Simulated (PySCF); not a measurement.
**C7H10O: runs on many settings**

Aim: see how C7H10O (`C[C@@H]1CC=CC(=O)C1`) answers to the choice of functional, basis, grid and SCF options, and what happens with inputs that are wrong on purpose.

Computed with PySCF 2.14.0, with density-fitted response routines of our own, on a single molecule, in the gas phase or a continuum. Atoms count from 0, in the outputs and in this text.

### 1 Starting geometry

18 atoms, charge 0, multiplicity 1; geometry from: GFN2-xTB.

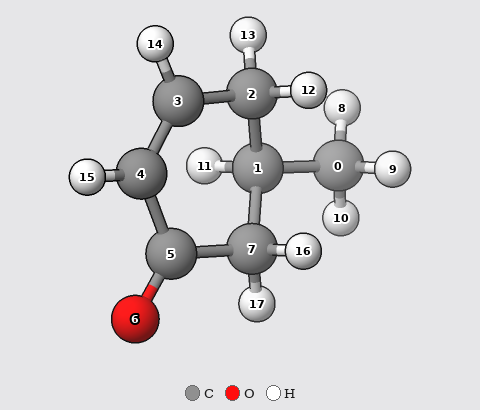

The starting geometry (carbon grey, oxygen red, hydrogen white), atoms numbered.

### 2 Ultraviolet spectrum: PBE0/IGLO-II

Job settings and geometry (Å):

```
{"job": {"kind": "uv", "xc": "PBE0", "basis": "IGLO-II", "nstates": 12, "ntriplets": 5, "tda": true}, "charge": 0, "multiplicity": 1}
C     -2.075968    -0.669898    -0.144827
C     -0.562253    -0.498579    -0.216371
C      0.059625    -0.468305     1.180721
C      1.513480    -0.144510     1.120040
C      2.078275     0.486263     0.091836
C      1.310749     0.956433    -1.068893
O      1.835498     1.472514    -2.031110
C     -0.189241     0.786050    -0.953900
H     -2.333023    -1.584116     0.385565
H     -2.531797     0.169246     0.376918
H     -2.501121    -0.722782    -1.144102
H     -0.136090    -1.347036    -0.764319
H     -0.441850     0.294889     1.787597
H     -0.087255    -1.425680     1.686195
H      2.112827    -0.448741     1.968118
H      3.139111     0.689819     0.066894
H     -0.571667     1.649268    -0.399235
H     -0.628059     0.811483    -1.952786
```

Method: TDA PBE0/IGLO-II, vertical, gas phase, core orbitals frozen in the response.

The run is started by

```bash
OMP_NUM_THREADS=1 python probes_run.py task.json out
```

One launch serves the whole session: the jobs run in the order shown.

Standard output:

```text
coarse grid: 14888 points
cycle   1  E = -347.5252538593  dE =  1.205e+00  |g| = 8.269e-01  |ddm| = 3.336e+00
cycle   2  E = -347.1282004247  dE =  3.971e-01  |g| = 1.644e+00  |ddm| = 2.543e+00
cycle   3  E = -347.6569316967  dE = -5.287e-01  |g| = 2.151e-01  |ddm| = 2.001e+00
cycle   4  E = -347.6672127232  dE = -1.028e-02  |g| = 6.923e-02  |ddm| = 2.245e-01
cycle   5  E = -347.6682794705  dE = -1.067e-03  |g| = 1.688e-02  |ddm| = 7.074e-02
cycle   6  E = -347.6683364368  dE = -5.697e-05  |g| = 6.862e-03  |ddm| = 1.676e-02
cycle   7  E = -347.6683472598  dE = -1.082e-05  |g| = 2.120e-03  |ddm| = 6.386e-03
cycle   8  E = -347.6683481881  dE = -9.283e-07  |g| = 6.265e-04  |ddm| = 1.983e-03
final grid: 143384 points
cycle   9  E = -347.6578717382  dE = -8.475e-05  |g| = 1.283e-02  |ddm| = 4.402e-02
cycle  10  E = -347.6577865803  dE =  8.516e-05  |g| = 2.444e-02  |ddm| = 2.701e-02
cycle  11  E = -347.6579035807  dE = -1.170e-04  |g| = 2.891e-03  |ddm| = 2.035e-02
cycle  12  E = -347.6579052225  dE = -1.642e-06  |g| = 3.982e-04  |ddm| = 2.256e-03
cycle  13  E = -347.6579052584  dE = -3.589e-08  |g| = 1.254e-04  |ddm| = 5.692e-04
cycle  14  E = -347.6579052617  dE = -3.348e-09  |g| = 4.228e-05  |ddm| = 1.318e-04
cycle  15  E = -347.6579052621  dE = -3.613e-10  |g| = 1.588e-05  |ddm| = 4.025e-05
converged SCF energy = -347.6579052621

Static polarisability (au): isotropic 78.376, principal 56.544 80.926 97.659

Singlet excitations
state   eV       nm        f      main configurations
  1   3.7051    334.6   0.00014   H->L 0.97
  2   6.2758    197.6   0.26377   H-1->L 0.72, H-3->L 0.10
  3   6.5409    189.6   0.02908   H-2->L 0.76
  4   6.7657    183.3   0.00556   H->L+1 0.54, H->L+2 0.18, H-2->L 0.16
  5   7.0588    175.6   0.00341   H-4->L 0.84
  6   7.1918    172.4   0.08399   H-3->L 0.77, H-1->L 0.08
  7   7.4322    166.8   0.06703   H->L+2 0.56, H->L+1 0.25
  8   7.8050    158.9   0.02112   H-1->L+1 0.85
  9   7.9244    156.5   0.02319   H->L+3 0.95
 10   8.0312    154.4   0.00767   H->L+4 0.80, H->L+2 0.10
 11   8.1523    152.1   0.10133   H-5->L 0.54, H-1->L+2 0.29
 12   8.3533    148.4   0.01902   H-7->L 0.53, H-1->L+2 0.16

Triplet excitations (Tamm-Dancoff, eV): 3.1677 3.6724 5.7676 6.2143 6.6162
```

Wall time 42 s (1 thread of Arm Neoverse V1, shared host); peak memory 0.96 GiB.

Frontier orbitals and where they lie:

| orbital | eV | atoms |
| --- | --- | --- |
| HOMO−3 | -9.54 | C1 21 %, H11 16 %, C7 16 % |
| HOMO−2 | -9.36 | C2 21 %, C1 19 %, C7 12 % |
| HOMO−1 | -7.86 | C4 39 %, C3 32 %, O6 15 % |
| HOMO | -7.01 | O6 63 %, C7 12 %, C4 9 % |
| LUMO | -1.39 | C3 33 %, C5 24 %, O6 20 % |
| LUMO+1 | 1.08 | H12 13 %, H16 12 %, H13 8 % |
| LUMO+2 | 1.52 | H13 18 %, H14 11 %, C4 11 % |

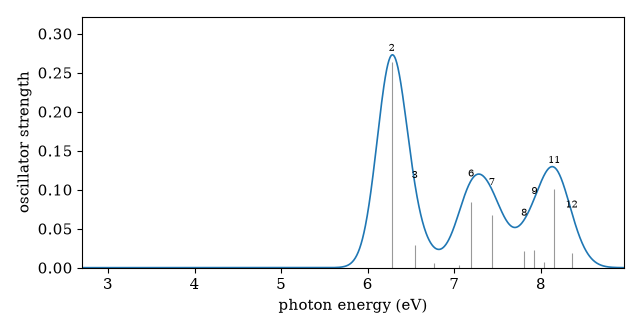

Absorption spectrum from the 12 singlet states computed; above the last one it falls off for lack of states. Lines are broadened to a width of 0.40 eV (Gaussian).

Ground-state properties from the same run:

| property | computed |
| --- | --- |
| dipole moment (D) | 3.96 |
| polarisability (Å³) | 11.61 |
| HOMO–LUMO gap (eV) | 5.62 |
| −ε(HOMO) (eV) | 7.01 |

### 3 NMR shieldings: B3LYP/pcSseg-0

Settings changed since step 2:

```diff
@@ -1,2 +1,2 @@
-{"job": {"kind": "uv", "xc": "PBE0", "basis": "IGLO-II", "nstates": 12, "ntriplets": 5, "tda": true}, "charge": 0, "multiplicity": 1}
+{"job": {"kind": "nmr", "xc": "B3LYP", "basis": "pcSseg-0", "pop": true}, "charge": 0, "multiplicity": 1}
 C     -2.075968    -0.669898    -0.144827
```

Method: GIAO B3LYP/pcSseg-0 NMR shielding, non-relativistic, gas phase.

Standard output:

```text
coarse grid: 14888 points
cycle   1  E = -347.1113336537  dE =  1.123e+00  |g| = 8.209e-01  |ddm| = 4.319e+00
cycle   2  E = -346.5832815757  dE =  5.281e-01  |g| = 1.791e+00  |ddm| = 4.940e+00
cycle   3  E = -347.2489613220  dE = -6.657e-01  |g| = 1.966e-01  |ddm| = 4.052e+00
cycle   4  E = -347.2580072889  dE = -9.046e-03  |g| = 6.788e-02  |ddm| = 3.331e-01
cycle   5  E = -347.2590180966  dE = -1.011e-03  |g| = 1.995e-02  |ddm| = 1.133e-01
cycle   6  E = -347.2591062792  dE = -8.818e-05  |g| = 7.287e-03  |ddm| = 2.842e-02
cycle   7  E = -347.2591192372  dE = -1.296e-05  |g| = 2.220e-03  |ddm| = 8.726e-03
cycle   8  E = -347.2591202613  dE = -1.024e-06  |g| = 4.218e-04  |ddm| = 4.376e-03
final grid: 143384 points
cycle   9  E = -347.2033121661  dE = -3.060e-05  |g| = 4.382e-03  |ddm| = 3.587e-02
cycle  10  E = -347.2033089751  dE =  3.191e-06  |g| = 5.694e-03  |ddm| = 1.151e-02
cycle  11  E = -347.2033164051  dE = -7.430e-06  |g| = 1.872e-03  |ddm| = 8.811e-03
cycle  12  E = -347.2033170977  dE = -6.926e-07  |g| = 1.739e-04  |ddm| = 2.624e-03
cycle  13  E = -347.2033171035  dE = -5.762e-09  |g| = 9.176e-05  |ddm| = 4.164e-04
cycle  14  E = -347.2033171053  dE = -1.878e-09  |g| = 3.196e-05  |ddm| = 1.437e-04
cycle  15  E = -347.2033171056  dE = -2.487e-10  |g| = 8.342e-06  |ddm| = 4.269e-05
converged SCF energy = -347.2033171056

GIAO shielding tensors (ppm)
atom      isotropic    diamagn.    paramagn.     s11        s22        s33       span
  0 C      162.909     243.568     -80.659    145.993    152.908    189.826     43.833
  1 C      155.616     240.552     -84.936    144.688    155.888    166.273     21.585
  2 C      151.673     245.125     -93.452    133.084    154.626    167.308     34.223
  3 C       31.689     255.394    -223.704    -98.637     28.903    164.801    263.439
  4 C       49.868     255.824    -205.955    -55.606     57.970    147.241    202.848
  5 C      -23.679     250.547    -274.226   -114.382    -61.557    104.903    219.286
  6 O     -431.368     387.335    -818.703  -1199.243   -459.299    364.437   1563.680
  7 C      137.633     244.667    -107.034    121.731    129.730    161.439     39.707
  8 H       31.844      29.765       2.079     27.503     29.417     38.611     11.109
  9 H       32.099      29.545       2.554     28.732     30.274     37.293      8.560
 10 H       31.886      29.820       2.065     27.562     29.476     38.619     11.057
 11 H       31.300      31.487      -0.187     28.489     29.635     35.776      7.287
 12 H       31.187      30.369       0.818     27.508     30.419     35.633      8.126
 13 H       31.016      31.613      -0.597     26.669     29.862     36.517      9.849
 14 H       26.230      28.524      -2.294     24.430     25.415     28.846      4.416
 15 H       27.385      28.955      -1.570     26.365     26.762     29.027      2.662
 16 H       30.949      30.593       0.356     28.310     29.993     34.543      6.232
 17 H       31.007      32.586      -1.580     27.288     30.544     35.189      7.901
```

Wall time 11 s (1 thread of Arm Neoverse V1, shared host).

The references, computed at this level on geometries of the same kind, shield at (ppm): 1H TMS 33.34, 13C TMS 190.7, 17O H2O 338.1. Their shielding less the atom's gives the shift. The references are single molecules in the gas phase, so shifts against H2O, NH3, PH3, H3PO4 or CFCl3 are not on the usual liquid scales and can be off by tens of ppm. Atoms listed in one row are averaged.

| atoms | environment | σ (ppm) | δ (ppm) |
| --- | --- | --- | --- |
| C5 | ketone carbonyl carbon | -23.7 | 214.4 |
| C3 | β carbon of a C=C–C=O unit | 31.7 | 159.0 |
| C4 | α carbon of a C=C–C=O unit | 49.9 | 140.9 |
| C7 | sp3 CH2 α to a carbonyl | 137.6 | 53.1 |
| C2 | allylic sp3 CH2 | 151.7 | 39.0 |
| C1 | sp3 CH in a ring | 155.6 | 35.1 |
| C0 | methyl carbon | 162.9 | 27.8 |
| H14 | hydrogen on a β carbon of a C=C–C=O unit | 26.23 | 7.11 |
| H15 | hydrogen on an α carbon of a C=C–C=O unit | 27.39 | 5.96 |
| H16 | hydrogen on an sp3 CH2 α to a carbonyl | 30.95 | 2.40 |
| H17 | hydrogen on an sp3 CH2 α to a carbonyl | 31.01 | 2.34 |
| H13 | hydrogen on an allylic sp3 CH2 | 31.02 | 2.33 |
| H12 | hydrogen on an allylic sp3 CH2 | 31.19 | 2.16 |
| H11 | hydrogen on an sp3 CH in a ring | 31.30 | 2.04 |
| H8, H9, H10 | hydrogen on a methyl carbon | 31.94 | 1.40 |
| O6 | ketone oxygen | -431.4 | 769.5 |

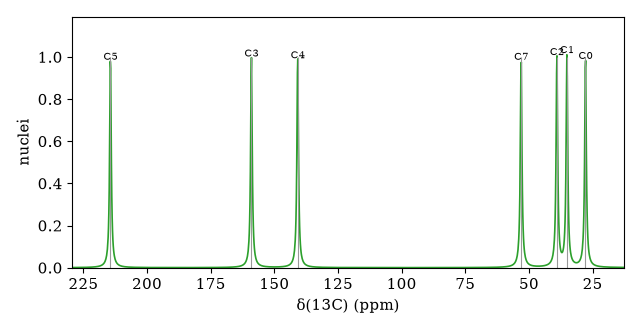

13C lines at the computed shifts, without couplings. Lines are broadened to a width of 0.75 ppm (Lorentzian).

Charges from the same density, by scheme (e):

| atoms | Mulliken | IAO | Hirshfeld | ESP fit |
| --- | --- | --- | --- | --- |
| C0 | -0.45 | -0.40 | -0.09 | -0.63 |
| C1 | -0.46 | -0.10 | 0.01 | 0.54 |
| C2 | -0.38 | -0.27 | -0.05 | -0.48 |
| C3 | -0.14 | -0.09 | 0.00 | 0.10 |
| C4 | -0.19 | -0.21 | -0.06 | -0.60 |
| C5 | 0.32 | 0.32 | 0.15 | 0.95 |
| O6 | -0.47 | -0.37 | -0.24 | -0.59 |
| C7 | -0.35 | -0.31 | -0.06 | -0.71 |

IAO charges:

C0 -0.40; C1 -0.10; C2 -0.27; C3 -0.09; C4 -0.21; C5 0.32; O6 -0.37; C7 -0.31; H8 0.14; H9 0.13; H10 0.14; H11 0.14; H12 0.15; H13 0.15; H14 0.15; H15 0.16; H16 0.15; H17 0.15

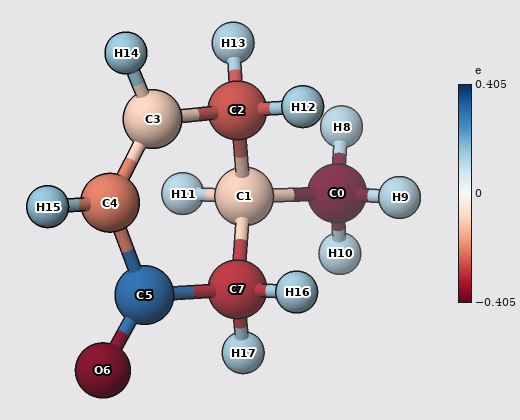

IAO charges, as colours on the atoms.

Mayer bond orders: C0–C1 1.01, C1–C2 0.97, C2–C3 1.03, C3–C4 1.86, C4–C5 1.00, C5–O6 1.80, C5–C7 0.93, C7–C1 0.94.

Ring of atoms C1, C2, C3, C4, C5, C7: NICS(0) 0.3, NICS(1) -2.2, NICS(1)zz 1.6 ppm (means of both faces).

(Part 1 of 3 ends here.)
